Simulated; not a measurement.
# Simulated STM of Fe(110)-(rectangular two-atom cell)-Tl, longbridge site, part 3 of 4

Aim: Tersoff-Hamann images and vacuum spectra of Fe(110)-(rectangular two-atom cell)-Tl, longbridge site.

Plane-wave DFT, PBE-D3(BJ), built-in PAW (the session's first sound run).

So far, work function, upper face (eV): step 2 (relaxing the slab) 4.26.

## Step 3: Band densities for the images (continued)

Level of this step: plane-wave DFT, PBE-D3(BJ), built-in PAW; Tersoff-Hamann images.

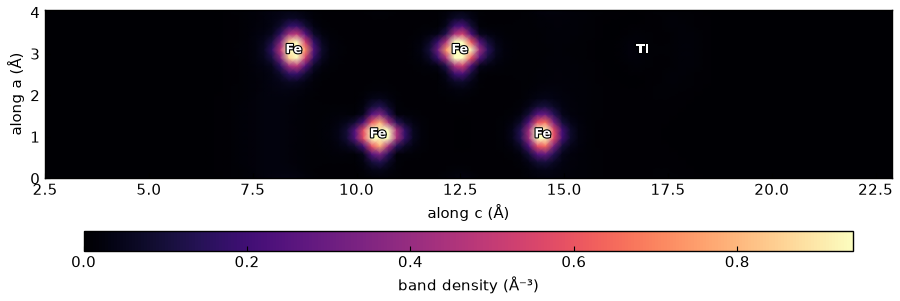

Band density in the ca plane at fractional y = 0.000, with atoms of Fe and Tl within 0.2 Å of it. The map starts off the cell's origin, so that atoms lie inside it. The far vacuum is left out of the map.

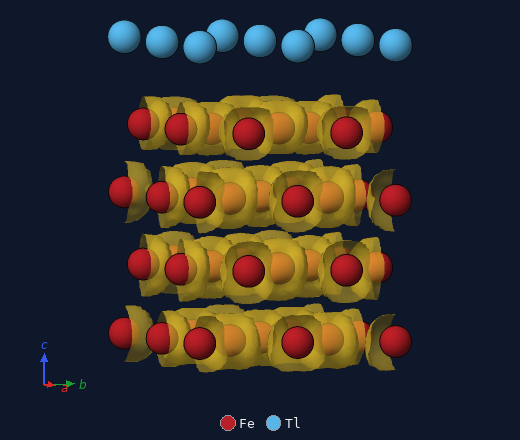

Surface of band density = 0.049 Å⁻³, which holds about 70 % of the integral of its size. 2×2×1 cells are drawn.

By hand: a state at energy E under a flat barrier decays with κ = 0.512 √(barrier in eV) Å⁻¹. For the window at +0.05 V the mean barrier is 4.28 − (+0.03) = 4.25 eV, so κ = 1.06 Å⁻¹ for states at the zone centre; the fit gives 1.05 Å⁻¹. The two agree.

Over the biases and setpoints the corrugation runs from 0.17 to 0.35 Å.

## Step 4: Another functional: hamiltonian.xc = "rpbe"

This step: plane-wave DFT, RPBE, built-in PAW; Tersoff-Hamann images, but for the change named below.

The geometry is kept and the functional is RPBE; other changes against the main runs: but for the change named below files and no dispersion term, which doesn't act on the electrons.

input.yaml

```yaml
crystal:
  lattice:
    - [4.058792924, 0.0, 0.0]
    - [0.0, 2.87, 0.0]
    - [0.0, 0.0, 25.5214158449]
  atoms:
    - { symbol: Fe, position: [0.0, 0.0, 0.3330536226], spin: 2.5 }
    - { symbol: Fe, position: [0.5, 0.5, 0.3330536226], spin: 2.5 }
    - { symbol: Fe, position: [0.0, 0.5, 0.4125710159], spin: 2.5 }
    - { symbol: Fe, position: [0.5, 0.0, 0.4125710159], spin: 2.5 }
    - { symbol: Fe, position: [0.0, 0.0, 0.4897082991], spin: 2.5 }
    - { symbol: Fe, position: [0.5, 0.5, 0.4905300852], spin: 2.5 }
    - { symbol: Fe, position: [0.0, 0.5, 0.5651261202], spin: 2.5 }
    - { symbol: Fe, position: [0.5, 0.0, 0.5679671867], spin: 2.5 }
    - { symbol: Tl, position: [0.0, 0.0, 0.6617781753] }
magnetization:
  spin_polarized: true
kpoints:
  mp_grid: { grid: [16, 20, 1] }
hamiltonian:
  xc: rpbe
scf:
  occupations: { method: fermi_dirac, width: 0.05 }
  convergence: { dr2_threshold: 1.0e-09 }
  n_extra_bands: 20
efield:
  axis: 3
  dipole_correction: true
  ramp_position: 0.97
  ramp_width: 0.06
output:
  band_densities: [{ e_range: [-0.4, 0] }, { e_range: [0, 0.4] }]
  write_potential: true
  write_density: true
  volumetric_format: npy
```

On the command line:

```
$ dft run input.yaml --threads 4 --pin off --max-ram 12288MiB --backend cpu --events-out ev --progress --plain --runs-dir out
```

Numbers of over 12 decimals in the logs are rounded to 6 here.

The log of the run:

```text
[...]
Crystal: 9 atoms, lattice volume = 297.292 Å³
Basis set: ecut = 420 eV, 5809 PW (Γ)
Bands: 91, of which v1, the nominal top of the filled ones, is band 71 counted from 1 (70 counted from 0)
Symmetry: 4 space group operations
k-points: 99 of 320
[...]
Starting moments: Σ|m| = 20 μB on 8 of 9 sites
[...]
SCF iter   1: F=—  HF=-47336.326253 eV  |F-HF|=—  |Δ(HF+E_count)|=         —  Δρ=4.03e-2 (↑1.95e-2 ↓4.03e-2)  dr2=3.96e1  dr2_m=1.72e0  M=19.665 μB ∫|m|=19.918 μB  β_m=1.00  ethr=3.10e-3  p=0.000 e·Å  D=1.82e-6 V/Å  ΔV_dip=-0.00 eV  dr2_dipole=5.29e0  V_vac-E_F(+/−)=7.21/7.21 eV  ⟨swp⟩=9.4  Hψ=88275  notcnv=0  defer=89
[...]
SCF iter  18: F=-47338.517740 eV  HF=-47338.517740 eV  |F-HF|=2.76e-10  |Δ(HF+E_count)|=  8.08e-10  Δρ=1.92e-7 (↑1.76e-7 ↓1.92e-7)  dr2=4.10e-10  dr2_m=8.62e-12  M=19.871 μB ∫|m|=21.061 μB  ethr=1.00e-12  p=0.028 e·Å  D=1.73e-2 V/Å  ΔV_dip=-0.44 eV  dr2_dipole=9.81e-12  V_vac-E_F(+/−)=4.13/4.57 eV  ⟨swp⟩=11.4  Hψ=71237  notcnv=0
SCF 1 converged in 18 iterations: F = -47338.517740 eV  dr2 = 4.10e-10
[...]
SCF converged after 18 iterations
Magnetization: 19.8709 μB (80.4354 up, 60.5646 down)
Absolute magnetization: 21.0636 μB (∫|ρ↑−ρ↓|, with the PAW one-centre terms)
[...]
Per-site moments (μB) at R_I (Å): [(2.711927, 1.025266), (2.711373, 1.025266), (2.443822, 1.004911), (2.465639, 1.011915), (2.348965, 0.990341), (2.440174, 1.007464), (2.409561, 0.990341), (2.587828, 1.007464), (-0.022806, 1.177167)]
Free energy (F): -47338.517740 eV
[...]
Internal energy: -47338.446034 eV  (E = F + TS)
E sigma→0 (E₀):  -47338.481887 eV
Entropy (-TS):   -0.071705 eV (-7.967 meV/atom)
Fermi energy:    4.197633 eV
Dipole field:    D = 0.017271 V/Å  (p = 0.028376 e·Å, saw-weighted, corrected)
Work function:   Φ+ = 4.1323 eV   Φ− = 4.5731 eV
[...]
--- Band table (eV; the first three rows and the last of 198) ---
  k-point 0 ↑: bands = [... 67 lower, 2.9975, 3.0233, 3.0310, 3.1228, 3.1244, 3.2116, 3.3733, 3.3860, ... 16 higher]
  k-point 1 ↑: bands = [... 67 lower, 2.9864, 3.0190, 3.0264, 3.1185, 3.1384, 3.1719, 3.2130, 3.6489, ... 16 higher]
  k-point 2 ↑: bands = [... 67 lower, 2.9866, 2.9946, 3.0491, 3.1093, 3.1171, 3.1735, 3.2173, 3.5555, ... 16 higher]
  k-point 98 ↓: bands = [... 67 lower, 5.8301, 5.8705, 5.9026, 5.9207, 5.9334, 6.3086, 6.3087, 6.3489, ... 16 higher]
--- Band densities, each state counted as filled ---
  window                                       electrons  max residual (eV)  cut levels
  e_range: [-0.4, 0]                 2.740625 + 2.793750             4.5e-6           0
  e_range: [0, 0.4]                  0.821875 + 1.684375             1.1e-5           0
```

Run time: 7.7 min. Hardware: 4 threads of Arm Neoverse V1, shared host; peak memory 4.9 GiB.

This step gave:

```yaml
energy_at_zero_smearing: -47338.4819 eV
total_moment: 19.87 μB
work_function_upper_face: 4.132 eV
work_function_lower_face: 4.573 eV
dipole_along_the_normal: 0.02838 e·Å
decay_constant_at_minus_0p4_v: 1.102 Å⁻¹
decay_constant_at_plus_0p4_v: 1.053 Å⁻¹
step_between_the_vacuum_levels: -0.4408 eV
```

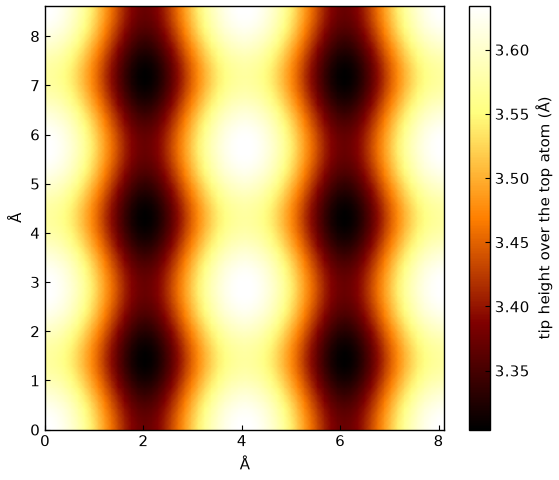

Tip height over the top atom over a1 and a2. Constant current at the density 5.195e-05 e/Å^3, sample bias -0.4 V. The cell is repeated, with its origin at the lower left corner.

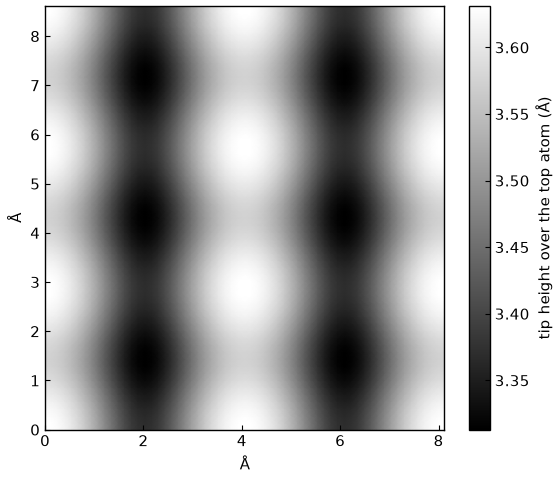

Tip height over the top atom over a1 and a2. Constant current at the density 5.441e-05 e/Å^3, sample bias -0.4 V, tip polarisation 0.4 along the up spin. The cell is repeated, with its origin at the lower left corner.

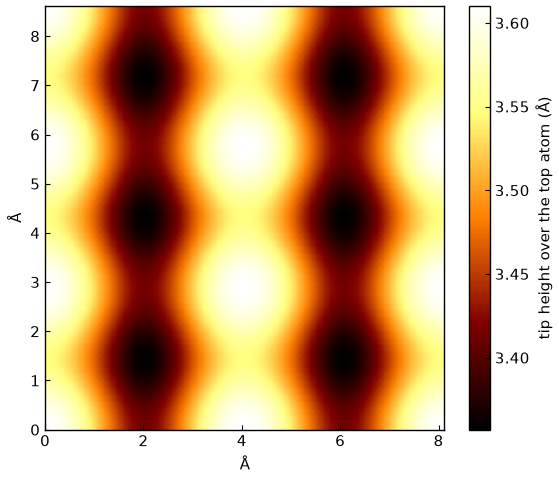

Tip height over the top atom over a1 and a2. Constant current at the density 4.955e-05 e/Å^3, sample bias +0.4 V. The cell is repeated, with its origin at the lower left corner.

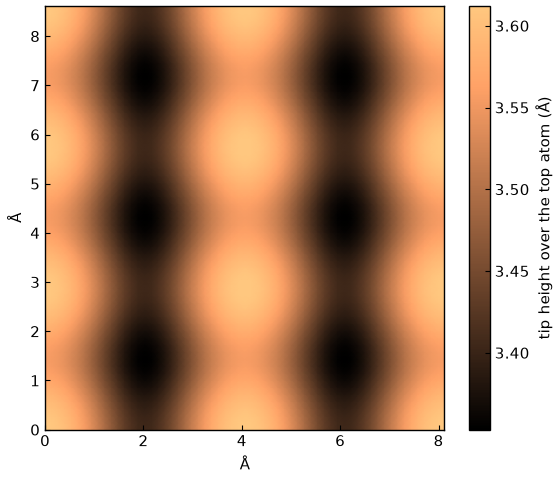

Tip height over the top atom over a1 and a2. Constant current at the density 5.267e-05 e/Å^3, sample bias +0.4 V, tip polarisation 0.4 along the up spin. The cell is repeated, with its origin at the lower left corner.

Site moment by atom:

| atom | site moment (μB) |
| --- | --- |
| Fe1 | 2.71 |
| Fe2 | 2.71 |
| Fe3 | 2.44 |
| Fe4 | 2.47 |
| Fe5 | 2.35 |
| Fe6 | 2.44 |
| Fe7 | 2.41 |
| Fe8 | 2.59 |
| Tl9 | -0.02 |

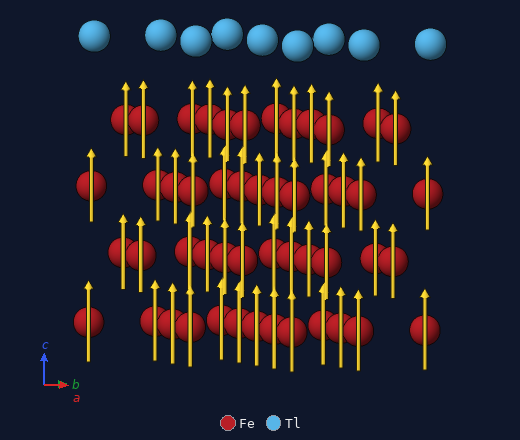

Site moment as arrows, the longest 2.71 μB. Up and down stand for the sign. Arrows give size and sign along the axis of quantisation, drawn up and down the page. 2×2×1 cells are drawn. Some periodic images of atoms are drawn too.

The work function comes to 4.13 eV, -0.15 eV from the first level.

## Step 5: Another functional: hamiltonian.xc = "lda"

This step: plane-wave DFT, LDA, built-in PAW; Tersoff-Hamann images, but for the change named below.

The geometry is kept and the functional is LDA; other changes against the main runs: but for the change named below files and no dispersion term, which doesn't act on the electrons.

input.yaml: that of step 4 with these lines changed.

```diff
@@ -20,3 +20,3 @@
 hamiltonian:
-  xc: rpbe
+  xc: lda
 scf:
```

The log of the run:

```text
[...]
Crystal: 9 atoms, lattice volume = 297.292 Å³
Basis set: ecut = 420 eV, 5809 PW (Γ)
Bands: 91, of which v1, the nominal top of the filled ones, is band 71 counted from 1 (70 counted from 0)
Symmetry: 4 space group operations
k-points: 99 of 320
[...]
Starting moments: Σ|m| = 20 μB on 8 of 9 sites
[...]
SCF iter   1: F=—  HF=-46500.878234 eV  |F-HF|=—  |Δ(HF+E_count)|=         —  Δρ=3.66e-2 (↑2.75e-2 ↓3.66e-2)  dr2=3.67e1  dr2_m=1.06e0  M=18.118 μB ∫|m|=18.284 μB  β_m=1.00  ethr=3.10e-3  p=0.000 e·Å  D=1.82e-6 V/Å  ΔV_dip=-0.00 eV  dr2_dipole=4.61e0  V_vac-E_F(+/−)=7.59/7.59 eV  ⟨swp⟩=9.6  Hψ=89546  notcnv=0  defer=90
[...]
SCF iter  18: F=-46501.657248 eV  HF=-46501.657248 eV  |F-HF|=1.16e-10  |Δ(HF+E_count)|=   1.35e-8  Δρ=6.52e-8 (↑6.52e-8 ↓2.74e-8)  dr2=1.64e-11  dr2_m=2.05e-12  M=19.033 μB ∫|m|=19.616 μB  ethr=1.00e-12  p=0.031 e·Å  D=1.89e-2 V/Å  ΔV_dip=-0.48 eV  dr2_dipole=7.74e-15  V_vac-E_F(+/−)=4.59/5.07 eV  ⟨swp⟩=2.0  Hψ=42993  notcnv=0
SCF 1 converged in 18 iterations: F = -46501.657248 eV  dr2 = 1.64e-11
[...]
SCF converged after 18 iterations
Magnetization: 19.0334 μB (80.0167 up, 60.9833 down)
Absolute magnetization: 19.6168 μB (∫|ρ↑−ρ↓|, with the PAW one-centre terms)
[...]
Per-site moments (μB) at R_I (Å): [(2.574567, 1.025266), (2.576186, 1.025266), (2.292025, 1.004911), (2.335525, 1.011915), (2.193728, 0.990341), (2.283365, 1.007464), (2.228772, 0.990341), (2.434788, 1.007464), (-0.016329, 1.177167)]
Free energy (F): -46501.657248 eV
[...]
Internal energy: -46501.568944 eV  (E = F + TS)
E sigma→0 (E₀):  -46501.613096 eV
Entropy (-TS):   -0.088304 eV (-9.812 meV/atom)
Fermi energy:    3.696597 eV
Dipole field:    D = 0.018871 V/Å  (p = 0.031004 e·Å, saw-weighted, corrected)
Work function:   Φ+ = 4.5859 eV   Φ− = 5.0675 eV
[...]
--- Band table (eV; the first three rows and the last of 198) ---
  k-point 0 ↑: bands = [... 67 lower, 2.6672, 2.7166, 2.7324, 2.7415, 2.7963, 2.8707, 2.9387, 3.0211, ... 16 higher]
  k-point 1 ↑: bands = [... 67 lower, 2.6725, 2.6994, 2.7309, 2.7427, 2.7950, 2.7964, 2.8721, 3.2200, ... 16 higher]
  k-point 2 ↑: bands = [... 67 lower, 2.6447, 2.6965, 2.7025, 2.7438, 2.7883, 2.7906, 2.8760, 3.0990, ... 16 higher]
  k-point 98 ↓: bands = [... 67 lower, 5.0490, 5.0911, 5.1348, 5.1826, 5.1917, 5.4790, 5.4951, 5.5636, ... 16 higher]
--- Band densities, each state counted as filled ---
  window                                       electrons  max residual (eV)  cut levels
  e_range: [-0.4, 0]                 2.971875 + 2.484375             3.5e-6           0
  e_range: [0, 0.4]                  1.078125 + 1.731250             1.2e-5           0
```

Wall time 8.2 min (4 threads); peak memory 4.8 GiB; 32 min of CPU time.

Numbers from this step:

```yaml
energy_at_zero_smearing: -46501.6131 eV
total_moment: 19.03 μB
work_function_upper_face: 4.586 eV
work_function_lower_face: 5.068 eV
dipole_along_the_normal: 0.03100 e·Å
decay_constant_at_minus_0p4_v: 1.174 Å⁻¹
decay_constant_at_plus_0p4_v: 1.154 Å⁻¹
step_between_the_vacuum_levels: -0.4816 eV
```

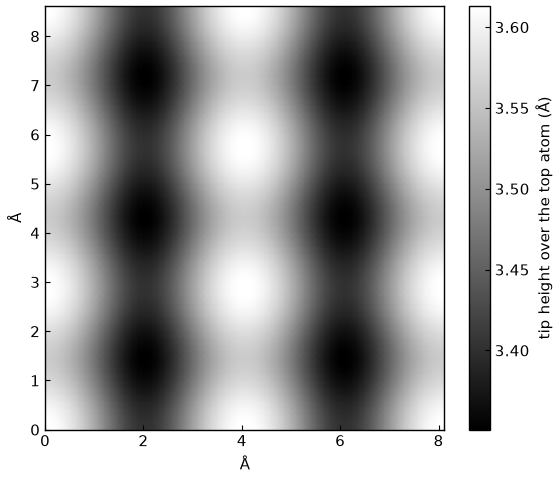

Tip height over the top atom over a1 and a2. Constant current at the density 4.061e-05 e/Å^3, sample bias -0.4 V. The cell is repeated, with its origin at the lower left corner.

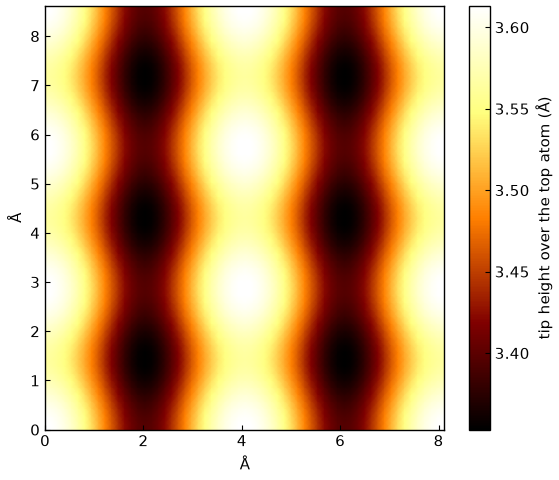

Tip height over the top atom over a1 and a2. Constant current at the density 4.144e-05 e/Å^3, sample bias -0.4 V, tip polarisation 0.4 along the up spin. The cell is repeated, with its origin at the lower left corner.

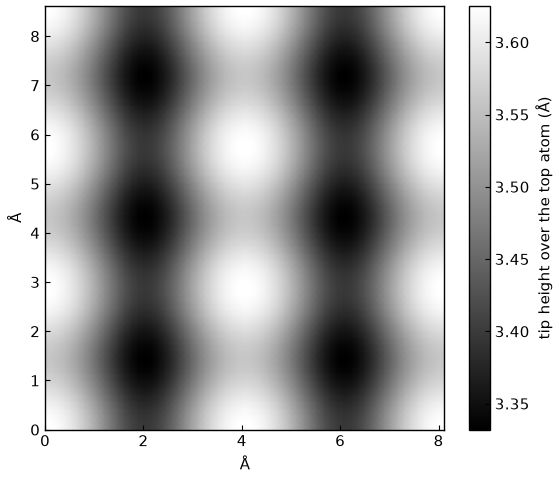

Tip height over the top atom over a1 and a2. Constant current at the density 4.149e-05 e/Å^3, sample bias +0.4 V. The cell is repeated, with its origin at the lower left corner.

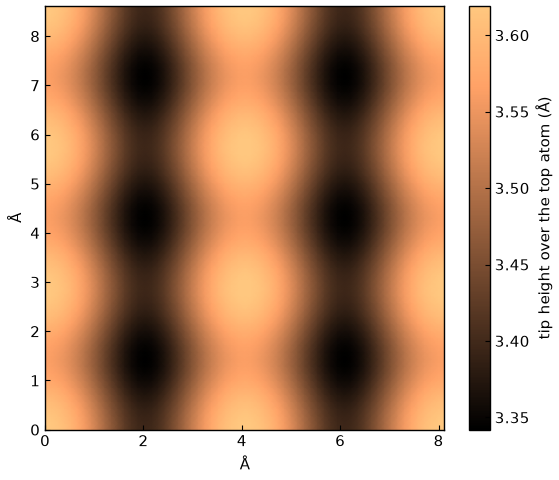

Tip height over the top atom over a1 and a2. Constant current at the density 4.314e-05 e/Å^3, sample bias +0.4 V, tip polarisation 0.4 along the up spin. The cell is repeated, with its origin at the lower left corner.

Site moment by atom:

| atom | site moment (μB) |
| --- | --- |
| Fe1 | 2.57 |
| Fe2 | 2.58 |
| Fe3 | 2.29 |
| Fe4 | 2.34 |
| Fe5 | 2.19 |
| Fe6 | 2.28 |
| Fe7 | 2.23 |
| Fe8 | 2.43 |
| Tl9 | -0.02 |

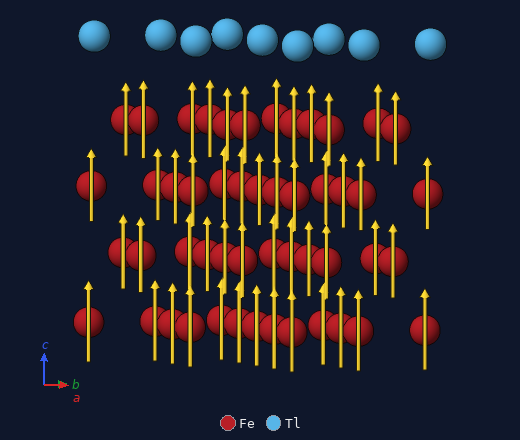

Site moment as arrows, the longest 2.58 μB. Up and down stand for the sign. Arrows give size and sign along the axis of quantisation, drawn up and down the page. 2×2×1 cells are drawn. Some periodic images of atoms are drawn too.

The work function comes to 4.59 eV, +0.31 eV from the first level.

(Continued in part 4 of 4.)

[Logs are printed without paths, hosts, clocks, repeated set-up lines and the standing remarks that a program may print on its own settings, such as how far it seeks lower states.]

[Hosts, paths, dates, database ids (printed as entryN), source tags and the programs' standing remarks are cut or masked in the printed files.]
